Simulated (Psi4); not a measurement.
# CBr2ClF (dibromochlorofluoromethane) at wB97X-V/cc-pVDZ

What is the vertical singlet–triplet gap of CBr2ClF (dibromochlorofluoromethane) at wB97X-V/cc-pVDZ? 

The results are computed with Psi4 1.11.

2 further runs of the same task are left out: 2 set aside as unsound or not needed.

## Step 1: The molecule

CBr2ClF: 5 atoms, total charge 0, spin state singlet. As SMILES, `FC(Cl)(Br)Br`. The shape is that of a PBE0-D4/def2-TZVP optimisation.

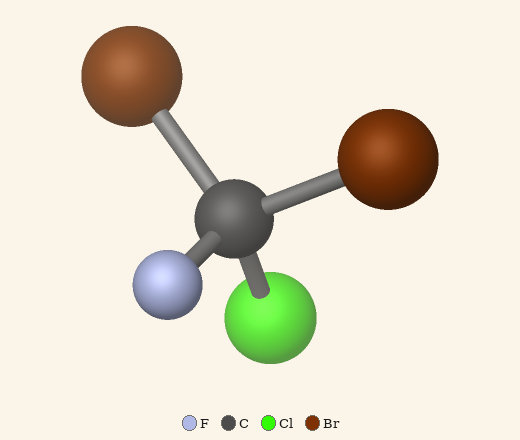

Viewed from a chosen angle; fluorine light blue, carbon dark grey, chlorine green, bromine brown.

## Step 2: The energy at wB97X-V/cc-pVDZ

The input, job.dat:

```
memory 1600 mb

molecule m {
  0 1
  F
  C 1 1.331138
  Cl 2 1.752345 1 108.8489
  Br 2 1.936224 1 108.24833 3 -120.19668
  Br 2 1.936234 1 108.24443 3 120.18366
  symmetry c1
  no_reorient
  no_com
}

set {
  basis cc-pVDZ
  puream true
  e_convergence 1e-09
  d_convergence 1e-08
  scf_type pk
  dft_radial_points 99
  dft_spherical_points 590
}

energy_value, wavefunction = energy("wb97x-v", return_wfn=True)
```

Command:

```bash
psi4 -n 1 job.dat job.out
```

job.out:

```text
[...]
  Running in c1 symmetry.
[...]
  Nuclear repulsion =  735.525495342048430
[...]
  Multiplicity = 1
[...]
  Nalpha       = 51
  Nbeta        = 51
[...]
    Number of basis functions: 100
[...]
   @RKS iter   1: -5745.47134941011609   -2.51476e+00   9.28244e-03 ADIIS/DIIS
[...]
   @RKS iter  12: -5745.80560301847709   -9.09495e-12   8.56302e-09 DIIS
[...]
    Orbital Energies [Eh]
    ---------------------
    Doubly Occupied:
       1A   -482.707118     2A   -482.707107     3A   -101.564406
       4A    -62.586088     5A    -62.586077     6A    -56.393205
       7A    -56.393193     8A    -56.389155     9A    -56.389144
      10A    -56.389102    11A    -56.389091    12A    -24.835048
      13A    -10.535519    14A     -9.595022    15A     -8.841613
      16A     -8.841565    17A     -7.351333    18A     -7.339708
      19A     -7.339573    20A     -6.673922    21A     -6.673911
      22A     -6.658658    23A     -6.658647    24A     -6.658504
      25A     -6.658492    26A     -2.791135    27A     -2.791122
      28A     -2.786965    29A     -2.786954    30A     -2.786853
      31A     -2.786839    32A     -2.774903    33A     -2.774902
      34A     -2.774891    35A     -2.774889    36A     -1.420303
[...]
  @RKS Final Energy: -5745.80560301847709
   => Energetics <=
    Nuclear Repulsion Energy =            735.5254953420484298
    One-Electron Energy =               -9455.7492395555855182
    Two-Electron Energy =                3149.6991045408904029
    DFT Exchange-Correlation Energy =    -175.6998710882409682
    Empirical Dispersion Energy =           0.0000000000000000
    VV10 Nonlocal Energy =                  0.4189077424104014
    Total Energy =                      -5745.8056030184770862
[...]
 Multipole Moments:
 ------------------------------------------------------------------------------------
     Multipole            Electronic (a.u.)      Nuclear  (a.u.)        Total (a.u.)
 ------------------------------------------------------------------------------------
 L = 1.  Multiply by 2.5417464519 to convert [e a0] to [Debye]
 Dipole X            :          0.0003663           -0.0004644           -0.0000981
 Dipole Y            :          6.7498300           -6.7118488            0.0379812
 Dipole Z            :          2.0821961           -1.9385533            0.1436428
 Magnitude           :                                                    0.1485794
[...]
```

Run time: 79 s. Hardware: 1 thread of AMD EPYC 9R45 (Zen 5), shared host; peak memory 1.1 GiB.

## Step 3: The triplet, same level

The input, cbr2clf.xyz:

```xyz
5
CBr2ClF
F      1.219400    -0.708600     0.266600
C      0.074700    -0.067500     0.041700
Cl    -0.943400    -0.212100     1.460600
Br    -0.781900    -0.877000    -1.494500
Br     0.481200     1.791500    -0.315900
```

The input, run_ase.py:

```python
import numpy as np
from ase.calculators.psi4 import Psi4
from ase.io import read

a = read('cbr2clf.xyz')
calc = Psi4(atoms=a, method='wb97x-v', basis='cc-pVDZ', memory='1600MB', num_threads=1, charge=0, multiplicity=3, label='psi4-calc', reference='uks')
calc.psi4.set_options({'puream': True, 'e_convergence': 1e-09, 'd_convergence': 1e-08, 'scf_type': 'pk', 'dft_radial_points': 99, 'dft_spherical_points': 590, 'maxiter': 200})
a.calc = calc

print(f'energy: {a.get_potential_energy():.6f} eV')
```

Command:

```bash
python run_ase.py
```

psi4-calc.dat:

```text
[...]
  Running in c1 symmetry.
[...]
  Nuclear repulsion =  735.525503054005867
[...]
  Multiplicity = 3
[...]
  Nalpha       = 52
  Nbeta        = 50
[...]
    Number of basis functions: 100
[...]
   @UKS iter   1: -5745.30871322855000   -2.35213e+00   8.59931e-03 DIIS/ADIIS
[...]
   @UKS iter  35: -5745.61724394503744   -2.27374e-11   7.24352e-09 DIIS
[...]
   @S^2 Observed:                2.009454351E+00
[...]
    Orbital Energies [Eh]
    ---------------------
    Alpha Occupied:
       1A   -482.728409     2A   -482.728392     3A   -101.544385
       4A    -62.606357     5A    -62.606341     6A    -56.413539
       7A    -56.413522     8A    -56.411337     9A    -56.411320
      10A    -56.408954    11A    -56.408938    12A    -24.824578
      13A    -10.468123    14A     -9.574866    15A     -8.862631
      16A     -8.862585    17A     -7.330559    18A     -7.320299
      19A     -7.319785    20A     -6.691578    21A     -6.691560
      22A     -6.685894    23A     -6.685878    24A     -6.677444
      25A     -6.677428    26A     -2.810245    27A     -2.810204
      28A     -2.810085    29A     -2.810065    30A     -2.803346
      31A     -2.803329    32A     -2.799250    33A     -2.799233
      34A     -2.798077    35A     -2.798062    36A     -1.409576
[...]
  @UKS Final Energy: -5745.61724394503744
   => Energetics <=
    Nuclear Repulsion Energy =            735.5255030540058669
    One-Electron Energy =               -9454.9638179652538383
    Two-Electron Energy =                3149.1221275683701606
    DFT Exchange-Correlation Energy =    -175.7198819640364604
    Empirical Dispersion Energy =           0.0000000000000000
    VV10 Nonlocal Energy =                  0.4188253618756747
    Total Energy =                      -5745.6172439450374441
[...]
 Multipole Moments:
 ------------------------------------------------------------------------------------
     Multipole            Electronic (a.u.)      Nuclear  (a.u.)        Total (a.u.)
 ------------------------------------------------------------------------------------
 L = 1.  Multiply by 2.5417464519 to convert [e a0] to [Debye]
 Dipole X            :          0.4829524           -0.4832675           -0.0003151
 Dipole Y            :          2.7268930           -2.6227922            0.1041008
 Dipole Z            :         -6.6928157            6.4571139           -0.2357019
 Magnitude           :                                                    0.2576673
[...]
```

The script printed:

```text
energy: -156346.208773 eV
```

Wall time 2.4 min (1 thread of AMD EPYC 9R45 (Zen 5), shared host); peak memory 1.1 GiB.

## Step 4: Summary of results

At wB97X-V/cc-pVDZ:

| quantity | value |
| --- | --- |
| singlet: total energy | -5745.80560 Eh |
| singlet: dipole moment | 0.38 D |
| singlet: HOMO energy | -10.72 eV |
| singlet: LUMO energy | 0.45 eV |
| singlet: HOMO–LUMO gap | 11.17 eV |
| triplet: total energy | -5745.61724 Eh |
| triplet: dipole moment | 0.65 D |
| triplet: HOMO energy (highest over α and β) | -5.87 eV |
| triplet: LUMO energy (lowest over α and β) | -4.88 eV |
| triplet: ⟨S²⟩ | 2.009 |
| vertical energy of the triplet above the singlet | 5.126 eV |

In words: At this shape the triplet lies 5.13 eV (495 kJ/mol) above the singlet.
